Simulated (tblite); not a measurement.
Run report: Pb$_{8}$I$_{18}$ (charge −2), geometry relaxation (part 1 of 2)

System: Pb$_{8}$I$_{18}$, charge −2.
Method: GFN2-xTB geometry optimisation, gas phase (tblite 0.8.0).

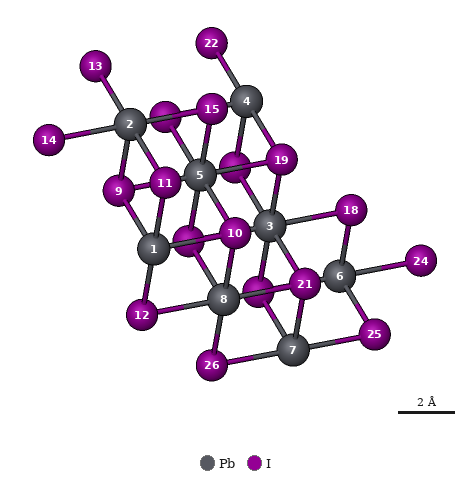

*The structure as given in the input (ball-and-stick view, seen at a tilt; atoms are numbered from 1 in the order of the input). Sticks mark near contacts.*

**Input**
```
{"job": {"kind": "relax", "xc": "GFN2-xTB", "basis": "xTB"}, "charge": -2, "multiplicity": 1}
Pb     0.794100    -5.419100     0.141500
Pb    -3.774000    -5.414700     0.136200
Pb     0.794400     2.478500     0.144100
Pb    -3.771500     2.485200     0.136900
Pb    -1.491800    -1.469400     0.146500
Pb     3.065900     6.429400     0.140500
Pb     5.349300     2.482500     0.139800
Pb     3.072600    -1.465500     0.144600
I     -1.488100    -4.103100    -1.717300
I      0.786400    -2.785400     2.004700
I     -1.492900    -6.734900     2.001000
I      3.066700    -4.103000    -1.716900
I     -6.054200    -4.100300    -1.711900
I     -3.768600    -8.050600    -1.719600
I     -3.773000    -2.779500     2.003300
I     -1.492700     3.797800    -1.710600
I      0.789600    -0.150000    -1.716000
I      0.788100     5.110100     2.002100
I     -1.491400     1.166300     2.005600
I      3.072000     3.798100    -1.714200
I      3.066900     1.168300     2.004600
I     -6.051700     3.798700    -1.717100
I     -3.767400    -0.147300    -1.710300
I      3.065000     9.058300     2.001600
I      5.349700     5.116100     2.004000
I      5.343100    -0.152800    -1.714400
```

The first line tells a small driver script what to run in tblite; the rest is the geometry in Å.

Hardware: 8 CPU threads, shared host.

Launched with:
```bash
OMP_NUM_THREADS=8 python <driver script> task.json out
```

**Log**
```
step      E/eV     max force
  0   -2423.19015    3.040
  1   -2424.02926    2.868
  2   -2427.28736    1.641
  3   -2428.51333    2.085
  4   -2428.65519    0.827
  5   -2428.77511    0.514
  6   -2428.86510    0.317
  7   -2428.87887    0.325
  8   -2428.94455    0.325
  9   -2428.96138    0.337
 10   -2428.98687    0.306
 11   -2429.00761    0.389
 12   -2429.04368    0.324
 13   -2429.06414    0.273
 14   -2429.07441    0.219
 15   -2429.08188    0.161
 16   -2429.08935    0.167
 17   -2429.09643    0.164
 18   -2429.10262    0.199
 19   -2429.10881    0.189
 20   -2429.11754    0.246
 21   -2429.12900    0.230
 22   -2429.13884    0.174
 23   -2429.14510    0.168
 24   -2429.14987    0.120
 25   -2429.15421    0.140
 26   -2429.15850    0.096
 27   -2429.16171    0.107
 28   -2429.16400    0.096
 29   -2429.16644    0.117
 30   -2429.16964    0.116
 31   -2429.17293    0.095
 32   -2429.17548    0.101
 33   -2429.17734    0.082
 34   -2429.17886    0.083
 35   -2429.18063    0.059
 36   -2429.18224    0.071
 37   -2429.18347    0.078
 38   -2429.18481    0.075
 39   -2429.18643    0.077
 40   -2429.18845    0.061
 41   -2429.19016    0.077
 42   -2429.19142    0.082
 43   -2429.19256    0.068
 44   -2429.19403    0.062
 45   -2429.19564    0.056
 46   -2429.19686    0.057
 47   -2429.19777    0.064
 48   -2429.19881    0.052
 49   -2429.20013    0.051
 50   -2429.20142    0.052
 51   -2429.20235    0.048
 52   -2429.20310    0.049
 53   -2429.20407    0.047
 54   -2429.20544    0.054
 55   -2429.20698    0.070
 56   -2429.20834    0.083
 57   -2429.20956    0.079
 58   -2429.21081    0.055
 59   -2429.21186    0.046
 60   -2429.21251    0.044
 61   -2429.21295    0.035
 62   -2429.21343    0.037
 63   -2429.21411    0.041
 64   -2429.21486    0.053
 65   -2429.21555    0.053
 66   -2429.21626    0.055
 67   -2429.21718    0.052
 68   -2429.21833    0.052
 69   -2429.21934    0.060
 70   -2429.21999    0.056
 71   -2429.22046    0.045
 72   -2429.22099    0.033
 73   -2429.22153    0.036
 74   -2429.22190    0.035
 75   -2429.22214    0.029
 76   -2429.22237    0.027
 77   -2429.22265    0.032
 78   -2429.22295    0.036
 79   -2429.22321    0.034
 80   -2429.22345    0.038
 81   -2429.22373    0.034
 82   -2429.22405    0.035
 83   -2429.22432    0.039
 84   -2429.22451    0.029
 85   -2429.22469    0.028
 86   -2429.22490    0.024
 87   -2429.22510    0.026
 88   -2429.22525    0.022
 89   -2429.22537    0.025
 90   -2429.22554    0.026
 91   -2429.22582    0.032
 92   -2429.22616    0.044
 93   -2429.22647    0.039
 94   -2429.22667    0.026
 95   -2429.22683    0.025
 96   -2429.22702    0.029
 97   -2429.22723    0.035
 98   -2429.22742    0.029
 99   -2429.22758    0.032
100   -2429.22777    0.025
101   -2429.22800    0.030
102   -2429.22822    0.028
103   -2429.22839    0.024
104   -2429.22856    0.026
105   -2429.22878    0.026
106   -2429.22909    0.040
107   -2429.22941    0.039
108   -2429.22971    0.037
109   -2429.23000    0.032
110   -2429.23034    0.029
111   -2429.23065    0.031
112   -2429.23086    0.027
113   -2429.23103    0.027
114   -2429.23128    0.033
115   -2429.23169    0.047
116   -2429.23225    0.051
117   -2429.23276    0.058
118   -2429.23315    0.060
119   -2429.23353    0.047
120   -2429.23398    0.034
121   -2429.23441    0.033
122   -2429.23469    0.042
123   -2429.23491    0.047
124   -2429.23530    0.043
125   -2429.23604    0.069
126   -2429.23693    0.039
127   -2429.23735    0.039
128   -2429.23791    0.045
129   -2429.23813    0.043
130   -2429.23881    0.035
131   -2429.23951    0.027
132   -2429.24008    0.033
133   -2429.24028    0.037
134   -2429.24052    0.037
135   -2429.24090    0.030
136   -2429.24147    0.031
137   -2429.24200    0.059
138   -2429.24231    0.052
139   -2429.24276    0.039
140   -2429.24307    0.031
141   -2429.24362    0.035
142   -2429.24412    0.031
143   -2429.24455    0.037
144   -2429.24496    0.040
145   -2429.24556    0.042
146   -2429.24641    0.053
147   -2429.24744    0.053
148   -2429.24846    0.061
149   -2429.24778    0.129
150   -2429.25029    0.075
151   -2429.25131    0.066
152   -2429.25347    0.055
153   -2429.25441    0.063
154   -2429.25541    0.063
155   -2429.25640    0.050
156   -2429.25778    0.054
157   -2429.25865    0.047
158   -2429.25955    0.066
159   -2429.26030    0.051
160   -2429.26187    0.043
161   -2429.26295    0.040
162   -2429.26441    0.052
163   -2429.26518    0.048
164   -2429.26575    0.046
165   -2429.26632    0.047
166   -2429.26712    0.043
167   -2429.26807    0.056
168   -2429.26913    0.065
169   -2429.27016    0.058
170   -2429.27113    0.053
171   -2429.27206    0.053
172   -2429.27297    0.058
173   -2429.27396    0.082
174   -2429.27510    0.066
175   -2429.27622    0.060
176   -2429.27691    0.026
177   -2429.27715    0.025
178   -2429.27730    0.023
179   -2429.27756    0.024
180   -2429.27791    0.028
181   -2429.27828    0.022
182   -2429.27855    0.025
183   -2429.27873    0.026
184   -2429.27890    0.025
185   -2429.27912    0.025
186   -2429.27938    0.029
187   -2429.27964    0.024
188   -2429.27984    0.022
189   -2429.28000    0.023
190   -2429.28015    0.020
191   -2429.28033    0.028
192   -2429.28057    0.029
193   -2429.28083    0.022
194   -2429.28100    0.017
```

**Trajectory as extended XYZ (Å, eV, eV/Å), 19 of the 24 frames kept, from step=0 to step=194**
```
26
Properties=species:S:1:pos:R:3:forces:R:3 step=0 energy=-2423.19015
Pb    0.7941   -5.4191    0.1415   -1.2660   0.6120   0.2980
Pb   -3.7740   -5.4147    0.1362   -1.0380  -0.3280  -1.9550
Pb    0.7944    2.4785    0.1441   -1.1690   0.7270   0.0430
Pb   -3.7715    2.4852    0.1369   -0.8720   0.3060  -2.6240
Pb   -1.4918   -1.4694    0.1465   -1.8470  -0.1100   0.2380
Pb    3.0659    6.4294    0.1405   -0.2170   1.1470   2.8060
Pb    5.3493    2.4825    0.1398   -1.2280  -0.0690  -0.0600
Pb    3.0726   -1.4655    0.1446   -0.2600  -0.2320  -1.5240
I    -1.4881   -4.1031   -1.7173    0.5100  -0.2810   0.9020
I     0.7864   -2.7854    2.0047    0.3470  -0.5850  -0.5710
I    -1.4929   -6.7349    2.0010    0.9100   0.3820  -0.5320
I     3.0667   -4.1030   -1.7169   -0.2200   0.4920   0.8680
I    -6.0542   -4.1003   -1.7119    0.9070  -0.5300   0.8470
I    -3.7686   -8.0506   -1.7196    0.1090   0.9510   0.8070
I    -3.7730   -2.7795    2.0033    0.8530   0.3710  -0.5850
I    -1.4927    3.7978   -1.7106   -0.0030  -0.7070   1.1230
I     0.7896   -0.1500   -1.7160    0.7910  -0.2150   0.6260
I     0.7881    5.1101    2.0021    0.7980  -0.1260  -1.1000
I    -1.4914    1.1663    2.0056    0.6960  -0.1770  -0.4010
I     3.0720    3.7981   -1.7142    0.6150  -0.7600   0.3350
I     3.0669    1.1683    2.0046    0.7390   0.2460  -0.5000
I    -6.0517    3.7987   -1.7171    1.0940  -0.5680   1.0740
I    -3.7674   -0.1473   -1.7103    0.6580   0.5990   1.1490
I     3.0650    9.0583    2.0016    0.0360  -1.2990  -1.1310
I     5.3497    5.1161    2.0040   -0.5580  -0.1400  -1.0420
I     5.3431   -0.1528   -1.7144   -0.3850   0.2930   0.9130
26
Properties=species:S:1:pos:R:3:forces:R:3 step=1 energy=-2424.02926
Pb    0.7760   -5.4104    0.1458   -1.2700   0.5650   0.3530
Pb   -3.7888   -5.4194    0.1083   -1.0590  -0.3370  -1.9320
Pb    0.7777    2.4889    0.1447   -1.1170   0.6300   0.0570
Pb   -3.7840    2.4896    0.0994   -0.8450   0.2960  -2.4670
Pb   -1.5182   -1.4709    0.1499   -1.7590  -0.1130   0.3050
Pb    3.0628    6.4458    0.1806   -0.1930   1.0790   2.6510
Pb    5.3318    2.4816    0.1389   -1.2770  -0.0800  -0.0800
Pb    3.0689   -1.4688    0.1228   -0.2850  -0.2530  -1.4790
I    -1.4808   -4.1071   -1.7044    0.4880  -0.2720   0.8350
I     0.7913   -2.7938    1.9965    0.3260  -0.5690  -0.5630
I    -1.4799   -6.7294    1.9934    0.9220   0.3720  -0.5160
I     3.0635   -4.0960   -1.7045   -0.1720   0.5100   0.8120
I    -6.0412   -4.1079   -1.6998    0.9130  -0.5340   0.8380
I    -3.7670   -8.0370   -1.7080    0.0990   0.9370   0.7810
I    -3.7609   -2.7742    1.9949    0.8360   0.4000  -0.5640
I    -1.4928    3.7877   -1.6946   -0.0140  -0.6540   1.0410
I     0.8009   -0.1531   -1.7071    0.7780  -0.1970   0.5990
I     0.7995    5.1083    1.9863    0.7510  -0.0920  -1.0180
I    -1.4815    1.1637    1.9999    0.6760  -0.1590  -0.4010
I     3.0808    3.7872   -1.7095    0.6420  -0.7410   0.3680
I     3.0775    1.1718    1.9975    0.7440   0.2860  -0.5110
I    -6.0361    3.7906   -1.7018    1.0750  -0.5580   1.0280
I    -3.7580   -0.1388   -1.6939    0.5960   0.5730   1.0560
I     3.0655    9.0397    1.9854    0.0320  -1.2670  -1.0800
I     5.3417    5.1141    1.9892   -0.5370  -0.0980  -0.9710
I     5.3376   -0.1486   -1.7014   -0.3520   0.2780   0.8580
26
Properties=species:S:1:pos:R:3:forces:R:3 step=3 energy=-2428.51333
Pb    0.5906   -5.3309    0.2022   -0.4360  -0.0270   0.5330
Pb   -3.9404   -5.4715   -0.1693    0.1140  -0.4190  -0.0880
Pb    0.6193    2.5746    0.1546   -0.1920  -0.2140   0.2020
Pb   -3.9035    2.5319   -0.2468    0.7660  -0.3900   0.7270
Pb   -1.7682   -1.4862    0.1998   -0.1200   0.1100   0.4120
Pb    3.0373    6.5935    0.5514    0.1860  -1.7030  -1.0610
Pb    5.1460    2.4689    0.1266   -0.4270  -0.1150  -0.0600
Pb    3.0269   -1.5058   -0.0910   -0.1130  -0.1420  -0.4370
I    -1.4122   -4.1462   -1.5869   -0.0460  -0.0050   0.0130
I     0.8373   -2.8770    1.9145    0.0720  -0.2490  -0.2310
I    -1.3444   -6.6749    1.9181    0.4900   0.1350  -0.1550
I     3.0417   -4.0206   -1.5896    0.1810   0.2070   0.0710
I    -5.9107   -4.1850   -1.5809   -0.2860   0.1270  -0.2240
I    -3.7538   -7.9006   -1.5959   -0.0320   0.0980   0.0310
I    -3.6405   -2.7139    1.9141    0.0660   0.2350   0.0710
I    -1.4956    3.6965   -1.5488   -0.0010   0.1310  -0.0880
I     0.9137   -0.1810   -1.6210    0.2500   0.0490   0.1100
I     0.9042    5.0960    1.8443   -0.2370  -0.0960   0.1360
I    -1.3832    1.1409    1.9412    0.3600  -0.0430  -0.1810
I     3.1739    3.6812   -1.6556    0.1900  -0.2120   0.0720
I     3.1848    1.2145    1.9237    0.2300   0.1980  -0.1160
I    -5.8834    3.7113   -1.5574   -0.8680   0.5470  -0.6640
I    -3.6761   -0.0582   -1.5475   -0.1650  -0.1200  -0.2690
I     3.0700    8.8631    1.8359    0.0250   1.7790   1.0870
I     5.2651    5.1029    1.8521   -0.0130   0.1070  -0.0910
I     5.2879   -0.1100   -1.5791    0.0050   0.0120   0.2010
26
Properties=species:S:1:pos:R:3:forces:R:3 step=4 energy=-2428.65519
Pb    0.5967   -5.3360    0.2050   -0.4900   0.0140   0.4970
Pb   -3.9299   -5.4733   -0.1536   -0.0900  -0.3590  -0.3270
Pb    0.6266    2.5670    0.1564   -0.2470  -0.1630   0.1750
Pb   -3.8873    2.5248   -0.2175    0.2560  -0.1260   0.1830
Pb   -1.7546   -1.4840    0.2016   -0.2640   0.0620   0.4080
Pb    3.0411    6.5646    0.5166    0.1460  -0.6740  -0.2640
Pb    5.1523    2.4683    0.1266   -0.4700  -0.1380  -0.0680
Pb    3.0281   -1.5052   -0.0833   -0.1200  -0.1690  -0.5110
I    -1.4169   -4.1440   -1.5938   -0.0070  -0.0290   0.0830
I     0.8354   -2.8749    1.9167    0.0780  -0.2620  -0.2430
I    -1.3469   -6.6766    1.9208    0.5080   0.1440  -0.1680
I     3.0451   -4.0228   -1.5956    0.1630   0.2450   0.1190
I    -5.9220   -4.1788   -1.5907   -0.0750  -0.0050  -0.0620
I    -3.7550   -7.9077   -1.6023   -0.0270   0.1900   0.1020
I    -3.6470   -2.7149    1.9198    0.1470   0.2690   0.0050
I    -1.4954    3.7035   -1.5586   -0.0200   0.0530   0.0120
I     0.9098   -0.1787   -1.6249    0.2810   0.0370   0.1380
I     0.8952    5.0956    1.8545   -0.1160  -0.0600   0.0310
I    -1.3849    1.1418    1.9426    0.3710  -0.0460  -0.1780
I     3.1704    3.6851   -1.6581    0.2160  -0.2390   0.0870
I     3.1809    1.2142    1.9268    0.2560   0.2140  -0.1420
I    -5.9028    3.7225   -1.5739   -0.3140   0.2210  -0.2680
I    -3.6829   -0.0645   -1.5595   -0.1020  -0.0270  -0.1360
I     3.0700    8.8947    1.8576    0.0140   0.6990   0.4410
I     5.2696    5.1048    1.8593   -0.0760   0.1200  -0.1530
I     5.2909   -0.1122   -1.5840   -0.0180   0.0310   0.2380
26
Properties=species:S:1:pos:R:3:forces:R:3 step=5 energy=-2428.77511
Pb    0.5793   -5.3337    0.2198   -0.3340  -0.0160   0.3900
Pb   -3.9345   -5.4847   -0.1676   -0.0760  -0.2470  -0.2150
Pb    0.6162    2.5648    0.1615   -0.1780  -0.1830   0.1530
Pb   -3.8796    2.5205   -0.2178    0.0670  -0.0240   0.0840
Pb   -1.7672   -1.4823    0.2136   -0.1490   0.0570   0.3070
Pb    3.0445    6.5426    0.5134    0.1320  -0.2040  -0.0330
Pb    5.1356    2.4645    0.1246   -0.3030  -0.1610  -0.0600
Pb    3.0240   -1.5104   -0.1020   -0.0640  -0.1710  -0.3880
I    -1.4156   -4.1456   -1.5889   -0.0500   0.0010   0.0550
I     0.8386   -2.8840    1.9082    0.0590  -0.1980  -0.1810
I    -1.3300   -6.6714    1.9144    0.3990   0.0740  -0.0690
I     3.0489   -4.0147   -1.5897    0.1740   0.1890   0.0570
I    -5.9223   -4.1799   -1.5905   -0.1080   0.0110  -0.0930
I    -3.7554   -7.8998   -1.5972   -0.0240   0.0600   0.0180
I    -3.6405   -2.7065    1.9183    0.0630   0.2240   0.0840
I    -1.4959    3.7030   -1.5551   -0.0290   0.0680  -0.0150
I     0.9200   -0.1784   -1.6191    0.1980   0.0750   0.0740
I     0.8940    5.0933    1.8522   -0.1220  -0.0490   0.0530
I    -1.3725    1.1399    1.9363    0.3290  -0.0350  -0.1160
I     3.1783    3.6762   -1.6546    0.1370  -0.1840   0.0130
I     3.1903    1.2207    1.9214    0.1800   0.1890  -0.0770
I    -5.9115    3.7289   -1.5803   -0.1540   0.1250  -0.1590
I    -3.6838   -0.0637   -1.5601   -0.1160  -0.0240  -0.1450
I     3.0706    8.9171    1.8704    0.0110   0.2670   0.1870
I     5.2660    5.1075    1.8519   -0.0560   0.1320  -0.1140
I     5.2892   -0.1105   -1.5746    0.0150   0.0250   0.1910
26
Properties=species:S:1:pos:R:3:forces:R:3 step=6 energy=-2428.86510
Pb    0.5461   -5.3297    0.2486    0.0200  -0.0510   0.1220
Pb   -3.9449   -5.5056   -0.1956   -0.0400   0.0000   0.0340
Pb    0.5954    2.5594    0.1719   -0.0240  -0.1910   0.0990
Pb   -3.8710    2.5154   -0.2238   -0.1580   0.0930   0.0060
Pb   -1.7916   -1.4790    0.2364    0.0950   0.0770   0.0860
Pb    3.0516    6.5139    0.5171    0.0840   0.2800   0.1230
Pb    5.1042    2.4552    0.1204    0.0440  -0.1720  -0.0440
Pb    3.0168   -1.5220   -0.1393    0.0500  -0.1370  -0.1090
I    -1.4140   -4.1482   -1.5787   -0.1330   0.0570  -0.0030
I     0.8452   -2.9019    1.8915    0.0260  -0.0550  -0.0500
I    -1.2965   -6.6623    1.9038    0.1320  -0.1000   0.1700
I     3.0576   -3.9986   -1.5786    0.1940   0.0380  -0.0870
I    -5.9235   -4.1821   -1.5908   -0.1830   0.0480  -0.1600
I    -3.7561   -7.8867   -1.5886   -0.0140  -0.2270  -0.1660
I    -3.6290   -2.6895    1.9176   -0.1260   0.1160   0.2570
I    -1.4972    3.7022   -1.5478   -0.0440   0.0990  -0.0720
I     0.9397   -0.1764   -1.6085    0.0240   0.1490  -0.0590
I     0.8915    5.0886    1.8476   -0.1430  -0.0370   0.1020
I    -1.3465    1.1362    1.9246    0.2310  -0.0230   0.0150
I     3.1930    3.6582   -1.6495   -0.0250  -0.0690  -0.1320
I     3.2084    1.2344    1.9115    0.0110   0.1170   0.0650
I    -5.9234    3.7386   -1.5893    0.0180   0.0230  -0.0470
I    -3.6860   -0.0617   -1.5612   -0.1380  -0.0310  -0.1680
I     3.0717    8.9480    1.8876    0.0100  -0.1470  -0.0470
I     5.2586    5.1139    1.8368    0.0070   0.1390  -0.0250
I     5.2866   -0.1068   -1.5554    0.0830   0.0030   0.0900
26
Properties=species:S:1:pos:R:3:forces:R:3 step=8 energy=-2428.94455
Pb    0.5355   -5.3373    0.2802    0.0890  -0.0420  -0.1510
Pb   -3.9547   -5.5170   -0.2017   -0.2260   0.0130  -0.2330
Pb    0.5856    2.5274    0.1915    0.1130   0.0960  -0.0580
Pb   -3.8843    2.5238   -0.2163   -0.1640   0.0560  -0.2270
Pb   -1.7866   -1.4654    0.2612   -0.1290   0.0080  -0.0020
Pb    3.0673    6.5278    0.5230   -0.1130   0.1370   0.1540
Pb    5.0981    2.4262    0.1113    0.0960   0.0220  -0.0700
Pb    3.0212   -1.5468   -0.1703    0.0450   0.0240   0.0380
I    -1.4349   -4.1404   -1.5756   -0.0900   0.0080   0.1050
I     0.8516   -2.9175    1.8772    0.0140   0.0470   0.0350
I    -1.2618   -6.6743    1.9263   -0.0060  -0.1610   0.2570
I     3.0927   -3.9868   -1.5896    0.1630  -0.1020  -0.1670
I    -5.9534   -4.1756   -1.6170    0.0490  -0.1070   0.0110
I    -3.7592   -7.9147   -1.6105   -0.0190  -0.0250  -0.0380
I    -3.6435   -2.6630    1.9571   -0.0030   0.1450   0.1250
I    -1.5048    3.7185   -1.5576   -0.0680  -0.0210   0.0680
I     0.9515   -0.1527   -1.6140   -0.0090   0.0710  -0.0870
I     0.8665    5.0810    1.8636    0.0130   0.0010  -0.0260
I    -1.3007    1.1305    1.9231    0.0370  -0.0880   0.1680
I     3.1954    3.6404   -1.6674   -0.0020  -0.0550  -0.0710
I     3.2168    1.2582    1.9182   -0.0750   0.0400   0.1060
I    -5.9334    3.7508   -1.6069    0.1080  -0.0300   0.0350
I    -3.7096   -0.0672   -1.5898   -0.0020   0.0470   0.0630
I     3.0739    8.9551    1.8989    0.0180  -0.1160  -0.0340
I     5.2581    5.1386    1.8284    0.0420   0.0920  -0.0160
I     5.2994   -0.1061   -1.5348    0.1180  -0.0600   0.0150
26
Properties=species:S:1:pos:R:3:forces:R:3 step=24 energy=-2429.14987
Pb    0.5290   -5.4241    0.2513   -0.0630  -0.0250  -0.0160
Pb   -4.1731   -5.6023   -0.2898    0.0040  -0.0740   0.0870
Pb    0.6583    2.5327    0.2012    0.0000  -0.0210  -0.0100
Pb   -4.0077    2.5726   -0.2589    0.0320  -0.0090  -0.0520
Pb   -1.8786   -1.3766    0.3790    0.0240  -0.0870  -0.0260
Pb    2.9711    6.5936    0.5642   -0.0160   0.0820   0.0820
Pb    5.1542    2.4651    0.0944   -0.0040  -0.0490  -0.0940
Pb    3.0728   -1.5993   -0.2753    0.0210   0.0210   0.0050
I    -1.6316   -4.2213   -1.3783    0.0160   0.0450   0.0040
I     0.9077   -2.9647    1.7622    0.0150   0.0190   0.0220
I    -1.0379   -6.7717    2.1261    0.0510   0.0080  -0.0380
I     3.2746   -4.0111   -1.7244   -0.0250  -0.0150  -0.0130
I    -6.0735   -4.3035   -1.8158   -0.0740   0.0300  -0.0720
I    -3.8214   -7.9498   -1.7491   -0.0010  -0.0180   0.0070
I    -3.7249   -2.4398    2.1473   -0.0100   0.0130  -0.0160
I    -1.5454    3.7135   -1.4554   -0.0800   0.0100  -0.0030
I     1.0044   -0.1429   -1.6943    0.0120   0.0380   0.0610
I     0.8285    5.0822    1.9196    0.0650  -0.0340  -0.0600
I    -1.1520    1.1024    2.0184   -0.0410   0.0230   0.0140
I     3.2227    3.5586   -1.7370    0.0390   0.0240   0.0080
I     3.2125    1.3765    1.9016    0.0340  -0.0390   0.0670
I    -5.9345    3.8306   -1.7684    0.0510  -0.0180  -0.0120
I    -3.7807   -0.0634   -1.5482   -0.0150   0.0750   0.0700
I     3.0745    8.9635    2.0247   -0.0230  -0.1100  -0.0430
I     5.3045    5.2679    1.6866   -0.0220   0.0570  -0.0250
I     5.5331   -0.1754   -1.3729    0.0100   0.0530   0.0530
```

The GFN2-xTB geometry optimisation behind this (26 atoms in its input) took 14 s on 8 threads of Arm Neoverse V2, with a peak memory of 0.16 GiB. The machine was shared, so the time is rough.
